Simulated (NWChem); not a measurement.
# Single-point calculation, with input and output: MoO$_{3}$

System: MoO$_{3}$, multiplicity 3, SMILES [O]=[Mo](=[O])=[O].
Method: HF/3-21G, UHF (NWChem 7.3.0).

The run did not end well. The geometry is that of the parent species in another charge or spin state. The geometry comes from this level: PBE0-D4/def2-TZVP.

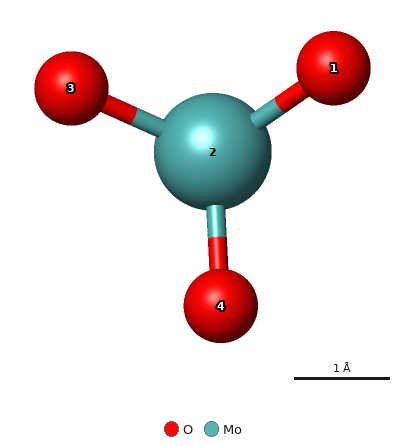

Figure 1. The structure (ball-and-stick view, seen on its broad side; atoms are numbered from 1 in the order of the input). Sticks mark near contacts. Bond lengths as drawn: Mo–O 1.69 Å.

The input:
```
start moo3
title "MoO3 hf"
memory 2200 mb
geometry noautosym nocenter noautoz
   O    -0.968000   -0.149800    1.262500
   Mo   -0.138100   -0.336500   -0.200300
   O     1.507000   -0.607600    0.088800
   O    -0.345200    1.033600   -1.171400
end
basis spherical bse
   * library 3-21G
end
scf
   nopen 2
   uhf
   thresh 1e-08
   maxiter 80
   print low
end
task scf energy
```

Launch command:
```bash
nwchem moo3.nw > moo3.out
```

The program's output:
```
Northwest Computational Chemistry Package (NWChem) 7.3.0
             --------------------------------------------------------

           Job information
           ---------------

    nwchem branch   = 7.3.0
    use scalapack   = T
    input           = moo3.nw
    prefix          = moo3.
    data base       = ./moo3.db
    status          = startup
    nproc           =        1

           Memory information
           ------------------

    heap     =     72089596 doubles =      550.0 Mbytes
    stack    =     72089601 doubles =      550.0 Mbytes
    global   =    144179200 doubles =     1100.0 Mbytes (distinct from heap & stack)
    total    =    288358397 doubles =     2200.0 Mbytes
    verify   = yes
    hardfail = no

           Directory information
           ---------------------

  0 permanent = .
  0 scratch   = .

                                NWChem Input Module
                                -------------------

                                      MoO3 hf
                                      -------

 Scaling coordinates for geometry "geometry" by  1.889725989
 (inverse scale =  0.529177249)

                             Geometry "geometry" -> ""
                             -------------------------

 Output coordinates in angstroms (scale by  1.889725989 to convert to a.u.)

  No.       Tag          Charge          X              Y              Z
 ---- ---------------- ---------- -------------- -------------- --------------
    1 O                    8.0000    -0.96800000    -0.14980000     1.26250000
    2 Mo                  42.0000    -0.13810000    -0.33650000    -0.20030000
    3 O                    8.0000     1.50700000    -0.60760000     0.08880000
    4 O                    8.0000    -0.34520000     1.03360000    -1.17140000

      Atomic Mass
      -----------

      O                 15.994910
      Mo                97.905500

 Effective nuclear repulsion energy (a.u.)     351.8158303583

            Nuclear Dipole moment (a.u.)
            ----------------------------
        X                 Y               Z
 ---------------- ---------------- ----------------
    -8.0309575063   -22.5319588522   -13.1778152088

            XYZ format geometry
            -------------------
     4
 geometry
 O                    -0.96800000    -0.14980000     1.26250000
 Mo                   -0.13810000    -0.33650000    -0.20030000
 O                     1.50700000    -0.60760000     0.08880000
 O                    -0.34520000     1.03360000    -1.17140000

 ==============================================================================
                                internuclear distances
 ------------------------------------------------------------------------------
       center one      |      center two      | atomic units |  angstroms
 ------------------------------------------------------------------------------
    2 Mo               |   1 O                |     3.19770  |     1.69215
    3 O                |   2 Mo               |     3.19773  |     1.69217
    4 O                |   2 Mo               |     3.19755  |     1.69207
 ------------------------------------------------------------------------------
                         number of included internuclear distances:          3
 ==============================================================================

 ==============================================================================
                                 internuclear angles
 ------------------------------------------------------------------------------
        center 1       |       center 2       |       center 3       |  degrees
 ------------------------------------------------------------------------------
    1 O                |   2 Mo               |   3 O                |   110.29
    1 O                |   2 Mo               |   4 O                |   110.29
    3 O                |   2 Mo               |   4 O                |   110.29
 ------------------------------------------------------------------------------
                            number of included internuclear angles:          3
 ==============================================================================

 Summary of "ao basis" -> "" (spherical)
 ------------------------------------------------------------------------------
       Tag                 Description            Shells   Functions and Types
 ---------------- ------------------------------  ------  ---------------------
 *                           3-21G                    on all atoms

                      Basis "ao basis" -> "ao basis" (spherical)
                      -----
  [basis functions not shown]

 Summary of "ao basis" -> "ao basis" (spherical)
 ------------------------------------------------------------------------------
       Tag                 Description            Shells   Functions and Types
 ---------------- ------------------------------  ------  ---------------------
 O                           3-21G                   5        9   3s2p
 Mo                          3-21G                  14       36   6s5p3d

                                 NWChem SCF Module
                                 -----------------

                                      MoO3 hf

  ao basis        = "ao basis"
  functions       =    63
  atoms           =     4
  alpha electrons =    34
  beta  electrons =    32
  charge          =   0.00
  wavefunction    = UHF
  input vectors   = atomic
  output vectors  = ./moo3.movecs
  use symmetry    = F
  symmetry adapt  = F

 Forming initial guess at       0.0s

 Starting SCF solution at       0.3s

  ga_iter_lsolve: convergence stagnant ... aborting solve

      Calculation failed to converge
      ------------------------------

       Final UHF  results
       ------------------

         Total SCF energy =  -4179.806686758360
      One electron energy =  -6472.706854010961
      Two electron energy =   1941.084336894307
 Nuclear repulsion energy =    351.815830358294

                       Sz =      1.0000
                 Sz(Sz+1) =      2.0000
                      S^2 =      2.7877

        Time for solution =     57.2s

 ------------------------------------------------------------------------
 scf energy failed                                                                                  0
 ------------------------------------------------------------------------
 ------------------------------------------------------------------------
  current input line :
    20: task scf energy
 ------------------------------------------------------------------------
 ------------------------------------------------------------------------
 This type of error is most commonly associated with calculations not reaching convergence criteria
 ------------------------------------------------------------------------

0:scf energy failed:Received an Error in Communication
  Errorcode: -1
```

What the run reported:

- outcome: not converged
- basis functions: 63
- hardware: 1 thread of Intel Xeon (Sapphire Rapids), 16 GiB of memory available, shared host
- wall time: 58 s
- peak memory: 0.096 GiB

The run did not converge. Its last values aren't those of a finished run. Notes on the run: scf energy failed.
